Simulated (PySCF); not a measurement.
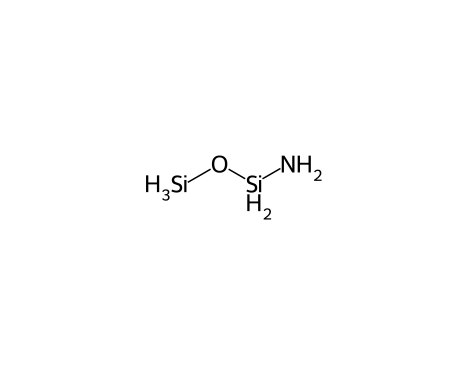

Structural formula above. The geometry was computed by an optimisation with PBE0-D3(BJ)/def2-SVP. No frequency run is at hand to confirm it as a minimum.

What does the molecule look like in three dimensions?

Formula H₇NOSi₂. Its SMILES string is `N[SiH2]O[SiH3]`. It has no ring. Among its groups: Si–H bond, Si–O bond, Si–N bond. This geometry has C1 symmetry. Coordination, clear cases only: 2 Si tetrahedral; 1 O bent.

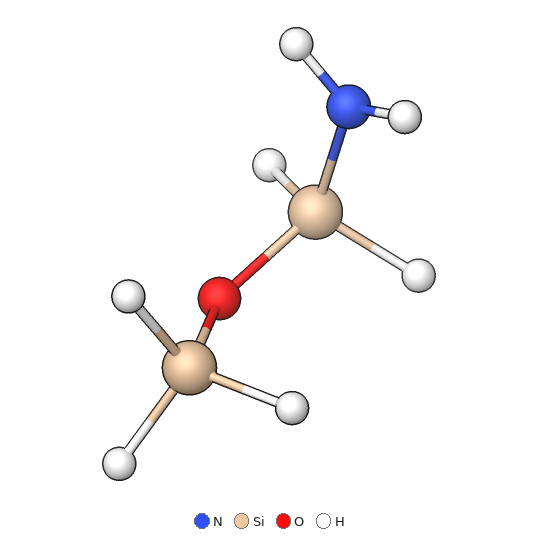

Run time: the PBE0-D3(BJ)/def2-SVP geometry optimisation behind this (11 atoms in its input) took 42 s on one thread (processor not recorded).
